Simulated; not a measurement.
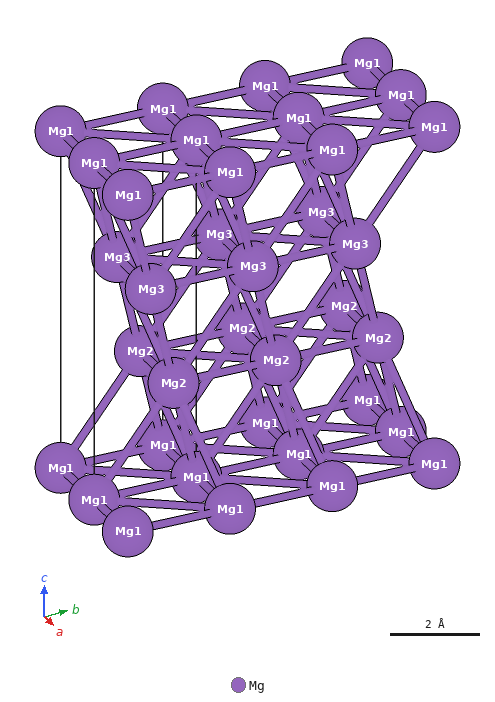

Fig. 1: The structure (ball-and-stick view of the cell of the calculation, repeated 2 × 3 × 1, seen slightly off an axis; atoms are numbered from 1 in the order of the input). Near neighbours in the crystal (not all of them lie inside the picture): Mg has 12 Mg at 3.20 Å.

# Single-point calculation of Mg

The run: single-point calculation of Mg (3 atoms in the cell). Method and program: DFT PBE, scalar-relativistic, plane waves, PAW, no spin polarisation.

The structure was built on a prototype by a generator; it need not be a known phase. It belongs to a series of runs on one base structure; here: stacking ABC, relaxed, on a denser mesh. Figures and captions count atoms from 1; the log counts them from 0 in places.

## The input
```yaml
crystal:
  lattice:
    - [3.1996983751, 0.0, 0.0]
    - [-1.5998491876, 2.7710200773, 0.0]
    - [0.0, 0.0, 7.8261641846]
  atoms:
    - { symbol: Mg, position: [0.0, 0.0, 0.0] }
    - { symbol: Mg, position: [0.3333333333, 0.6666666667, 0.3333333333] }
    - { symbol: Mg, position: [0.6666666667, 0.3333333333, 0.6666666667] }
basis:
  ecutwfc: 420
kpoints:
  mp_grid: { grid: [30, 30, 12] }
hamiltonian:
  xc: pbe
scf:
  occupations: { method: gaussian, width: 0.1 }
output:
  forces: true
  stress: true
  eigenvalues: true
```

Run on 1 thread of Arm Neoverse V1, 24 GiB of memory available, shared host.

Command:
```bash
dft run input.yaml --threads 1 --pin off --max-ram 2560MiB --backend cpu --events-out ev --progress --plain --runs-dir out
```

## What the program printed
```
Engine: dft, aarch64-unknown-linux-gnu
Pseudopotentials: kind: paw
Pseudopotential: Mg, paw, valence charge 10, recommended cutoff 420 eV (normal), Mg.paw
Functional definition: PBE
  parameter kappa = 0.804
  parameter beta = 0.06672455060314922
  exchange = pbe_x(kappa = kappa, mu = beta*pi^2/3)
  correlation = pbe_c(beta = beta)
Crystal: 3 atoms, lattice volume = 69.390 Å³
Basis set: ecut = 420 eV, 1359 PW (Γ), exchange–correlation on 48×48×108 points (8 copies of the dense FFT grid, shifted against one another)
Bands: 19, of which v1, the nominal top of the filled ones, is band 15 counted from 1 (14 counted from 0)
Symmetry: 36 space group operations
Space group: R-3m (ITA 166), of the structure as read, at distance tolerance 4.1e-5 Å
k-points: 1012 of 10800
Non-local potential: Mg, projectors of the file, l = 0: 3, l = 1: 2, l = 2: 1
PAW form: soft (Blöchl's): semilocal exchange-correlation on the pseudo side does not see the compensation charge
PAW one-centre angular grid: Mg, 110 points (default); XC on 64 Gauss nodes
Initial density: superposition of atomic densities (neutral atoms: chi_scale 0, normalization atom), corrected by the library's trained network
Initial wavefunctions: pseudopotential atomic-orbital guess
Functional: x = pbe(κ = 0.804, μ = 0.2195149727645171), c = pbe(β = 0.06672455060314922)
SCF iter   1: F=—  HF=-5771.373034 eV  |F-HF|=—  |Δ(HF+E_count)|=         —  Δρ=4.58e-4  dr2=6.72e-5  ethr=1.77e-3  ⟨swp⟩=5.0  Hψ=84921  notcnv=0
preconditioner: auto → Kerker (q_TF=auto, 2.372 Å⁻¹)  [metal: Δε(μ)=0.001 eV  Ē_g=5.822 eV  σ=0.100 eV  W_gap=0.00  n_scr=10 (ndim 8)  ℏωp=10.9 eV  f_vac=0.000  D(μ)=1.49/eV (n_scr^D=4)]
SCF iter   2: F=—  HF=-5771.372417 eV  |F-HF|=—  |Δ(HF+E_count)|=   6.17e-4  Δρ=3.09e-4  dr2=3.07e-5  ethr=2.24e-7  ⟨swp⟩=2.5  Hψ=43462  notcnv=0
SCF iter   3: F=—  HF=-5771.372444 eV  |F-HF|=—  |Δ(HF+E_count)|=   2.67e-5  Δρ=1.22e-4  dr2=6.73e-6  ethr=1.02e-7  ⟨swp⟩=3.0  Hψ=32316  notcnv=0
SCF iter   4: F=—  HF=-5771.372451 eV  |F-HF|=—  |Δ(HF+E_count)|=   7.23e-6  Δρ=4.08e-5  dr2=6.13e-7  ethr=2.24e-8  ⟨swp⟩=2.0  Hψ=22272  notcnv=0
iter 5 did not close the SCF: its close was put off for the readings that it lacked (scf_convergence_deferred on its scf_iter line)
SCF iter   5: F=-5771.372450 eV  HF=-5771.372450 eV  |F-HF|=5.54e-10  |Δ(HF+E_count)|=   5.56e-7  Δρ=3.12e-6  dr2=3.99e-9  ethr=2.04e-9  ⟨swp⟩=2.0  Hψ=34045  notcnv=0
SCF iter   6: F=-5771.372450 eV  HF=-5771.372450 eV  |F-HF|=6.67e-10  |Δ(HF+E_count)|=   1.99e-9  Δρ=1.38e-6  dr2=4.58e-10  ethr=1.33e-11  ⟨swp⟩=2.2  Hψ=49343  notcnv=0
SCF 1 converged in 6 iterations: F = -5771.372450 eV  dr2 = 4.58e-10
  greatest PAW one-centre occupation: 1.000 electrons in one spin orbital (limit 2), on the Mg atom at site 2 (counted from 0), in its partial waves of l = 0
```

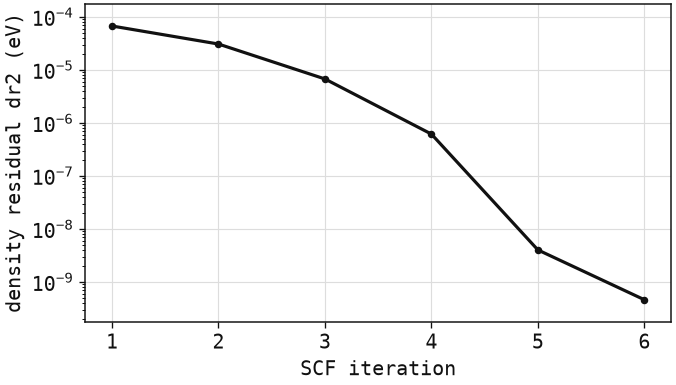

Fig. 2: Convergence of the self-consistent field: density residual dr2 against the SCF iteration. The residual falls at every step.

```
SCF converged after 6 iterations
Free energy (F): -5771.372450 eV
Harris-Foulkes:  -5771.372450 eV  (|F-HF|=6.67e-10)
Internal energy: -5771.365018 eV  (E = F + TS)
E sigma→0 (E₀):  -5771.368734 eV
Entropy (-TS):   -0.007432 eV (-2.477 meV/atom)
Fermi energy:    5.560181 eV
--- Per-component energies (eV) ---
  E_band       = -1074.230863
  E_kinetic    = 224.367917
  E_local      = -4870.196671  (includes V_loc(G=0)·N_el)
  E_nonlocal   = 287.215738
  E_hartree    = 1739.638779
  E_xc         = -85.141096
  E_vxc        = -109.831033  (∫ρ·V_xc dr)
  E_paw        = -877.688561  (= ΣΔE_a)
  E_vpaw       = -85.065586  (= ΣTr[D̂ρ^β])
  E_aug_tail   = -0.000012  (compensation charges beyond the density's cutoff)
  E_ewald      = -2189.561113
  E_smearing   = -0.007432  (= −TS)
  E_closure    = 0.000000  (closes the sum)
  Σ components = -5771.372450   (vs F -5771.372450, Δ=0.00e0)
--- Forces (eV/Å), atoms counted from 1 ---
  atom   1  Mg     0.00000000    -0.00000000     0.00000000
  atom   2  Mg     0.00000000     0.00000000     0.00000000
  atom   3  Mg    -0.00000000     0.00000000    -0.00000000
  max |Σ_I F_I| component: 3.00e-27 eV/Å
--- Stress (GPa, compression-positive) ---
       -0.046119       0.000000      -0.000000
        0.000000      -0.046119       0.000000
       -0.000000       0.000000       0.118082
  P = ⅓ Tr σ = 0.0086 GPa (0.086 kbar)
--- Band table (eV; the first three rows and the last of 1012) ---
  k-point 0: bands = ["-70.4142", "-70.4121", "-70.4121", "-37.1754", "-37.1754", "-37.1558", "-37.1558", "-37.1558", "-37.1558", "-37.1523", "-37.1523", "-37.1520", "-1.3105", "1.1278", "1.1278", "8.1408", "8.1408", "16.5686", "16.5686"]
  k-point 1: bands = ["-70.4142", "-70.4123", "-70.4119", "-37.1776", "-37.1729", "-37.1561", "-37.1561", "-37.1554", "-37.1554", "-37.1524", "-37.1524", "-37.1523", "-1.2933", "0.7429", "1.5441", "7.4001", "8.9085", "16.5747", "16.5747"]
  k-point 2: bands = ["-70.4141", "-70.4125", "-70.4117", "-37.1795", "-37.1703", "-37.1564", "-37.1564", "-37.1550", "-37.1550", "-37.1530", "-37.1525", "-37.1525", "-1.2418", "0.3900", "1.9913", "6.6873", "9.7023", "16.6024", "16.6024"]
  k-point 1011: bands = ["-70.4107", "-70.4107", "-70.4107", "-37.1765", "-37.1765", "-37.1765", "-37.1688", "-37.1688", "-37.1688", "-37.1612", "-37.1612", "-37.1612", "5.3815", "5.3815", "5.3815", "5.8222", "5.8222", "5.8222", "9.9533"]
```

## Summary

| quantity | value |
| --- | --- |
| outcome | converged |
| space group (tolerance 0.01 Å) | Fm-3m (225) |
| electrons treated | 30 |
| free energy | −5771.3725 eV |
| Fermi energy | 5.560 eV |
| gap on the k-point mesh | none (metallic) |
| pressure | 0.01 GPa |
| largest force (length of the vector) | under 0.001 eV/Å |
| wall time | 46 s |
| peak memory | 1.1 GiB |
